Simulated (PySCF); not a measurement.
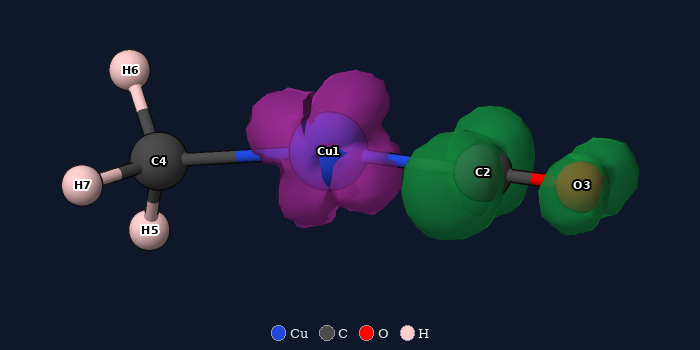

Figure 1: Cu(CO)Me (C₂H₃CuO). Unrelaxed difference density of S₃ less the ground state (TDA singlet states), ±0.08 e/Å³; green: gain, purple: loss.

Computed with PySCF, CAM-B3LYP/def2-SVPD, geometry: GFN2-xTB. This is a single-reference result, which may miss multireference character in this system. No frequency check shows the geometry to be a minimum. GFN2-xTB bond lengths at metals and heavier atoms can be off by up to 0.1 Å and shapes distorted, which carries into these values.

The calculation's input:

```python
import numpy as np
from pyscf import gto, scf, dft, tdscf
from pyscf.scf import atom_ks, atom_hf
from scipy.linalg import block_diag

def solve(mol, dm0=None, hcore=None):
    mf = (dft.UKS if mol.spin else dft.RKS)(mol, xc='camb3lyp')
    mf.grids.level = 3
    mf = mf.density_fit(auxbasis='def2-universal-jkfit')
    mf.conv_tol, mf.max_cycle = 1e-8, 80
    if hcore is not None:
        mf.get_hcore = lambda *args: hcore
    mf.kernel(dm0)
    if not mf.converged:
        mf = mf.newton().run(mf.mo_coeff, mf.mo_occ, max_cycle=30)
    assert mf.converged, 'SCF not converged'
    return mf

mol = gto.M(atom='''
Cu    -0.28470     0.08576     0.00109
C      1.48423    -0.03600     0.00030
O      2.62112    -0.10788    -0.00185
C     -2.25415    -0.14446    -0.00195
H     -2.62587    -1.05129    -0.48755
H     -2.76835     0.67731    -0.51868
H     -2.69891    -0.16727     0.99945
''', basis='def2-svpd', charge=0, spin=0, verbose=4)
mf = solve(mol)
td = mf.TDA()
td.nstates, td.singlet, td.conv_tol = 5, True, 1e-5
td.kernel()
td.analyze()
x, y = np.array([p[0] for p in td.xy]), np.array([p[1] + 0 * p[0] for p in td.xy])
f, mu = td.oscillator_strength(), td.transition_dipole()
nto = [td.get_nto(state=i + 1, verbose=4) for i in range(len(td.e))]
# spherically averaged free atoms, for the promolecule
atm = atom_ks.get_atm_nrks(mol, xc='camb3lyp')
pro = block_diag(*[(atm[a[0]][2] * atm[a[0]][3]) @ atm[a[0]][2].T for a in mol._atom])
np.savez('result.npz', e=td.e, f=f, ok=td.converged, w=[n[0] for n in nto], nto=[n[1] for n in nto], x=x, y=y, c=mf.mo_coeff, occ=mf.mo_occ, eps=mf.mo_energy, pro=pro, mu=mu)
```

Launched as:

```sh
OMP_NUM_THREADS=1 python input.py
```

The run took 5.1 min on 1 thread of Arm Neoverse V2 (shared host), peak memory 0.65 GiB.

How does the charge move on excitation?

0.78 e is displaced in all, of which about 0.6 e passes between atoms: Cu1 (0.54 e) loses electrons and C2 (0.40 e) and O3 (0.19 e) gain them. The state: 4.76 eV (260 nm), f = 0.005, mixed metal–ligand; the leading pair carries 84 %; hole on Cu1 (84 %) and C2 (5 %), electron on C2 (45 %), Cu1 (30 %) and O3 (22 %) (shares are of the whole state, not of the leading pair alone); their centroids lie 1.4 Å apart; S₄ and S₅ lie within 0.1 eV of it.
